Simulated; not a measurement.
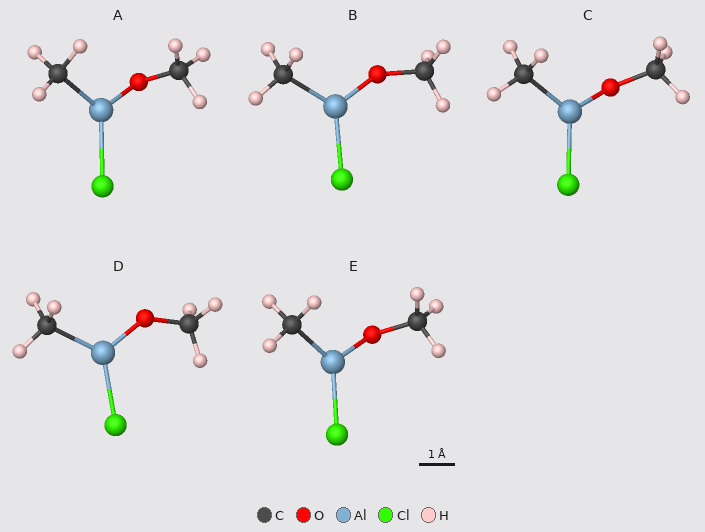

5 geometries from one relaxation of C2H6AlClO (coarse preliminary run), in shuffled order. A ball-and-stick model, seen at a tilt.

The start comes from a force field.

Method: RKS PBE-D4/def2-SVP. (force threshold 0.03 eV/Å; at most 200 steps)

> Put them in the order of the run, from the start to the converged end.

A, E, C, B, D. They are steps 0, 3, 5, 8, 14, at +20.1 kcal/mol, +5.53 kcal/mol, +4.21 kcal/mol, +1.19 kcal/mol relative to the last. The atom that moves furthest after the best rigid fit is an H atom (1.24 Å). Largest moves by element: H 1.24 Å, O 1.14 Å, Cl 0.56 Å, Al 0.54 Å, C 0.35 Å. Some distances before and after: Al–O 1.825 → 1.707 Å, Al–Cl 2.229 → 2.126 Å, Al–C 2.040 → 1.942 Å, C–H 1.035 → 1.108 Å. Among the angles between lasting bonds that change: C–O–Al 107.7° → 137.3°, H–C–H 100.7° → 107.8°, C–Al–Cl 116.7° → 123.1°. Among other motions, groups turn about Al–O by about 90°, C–O by about 60°. The energy falls by 20.1 kcal/mol in 14 geometry steps. Largest force component: 4.7 eV/Å at the start, 0.023 eV/Å at the end. Cost: 31 s on 4 threads of Arm Neoverse N1, with other jobs on the host.
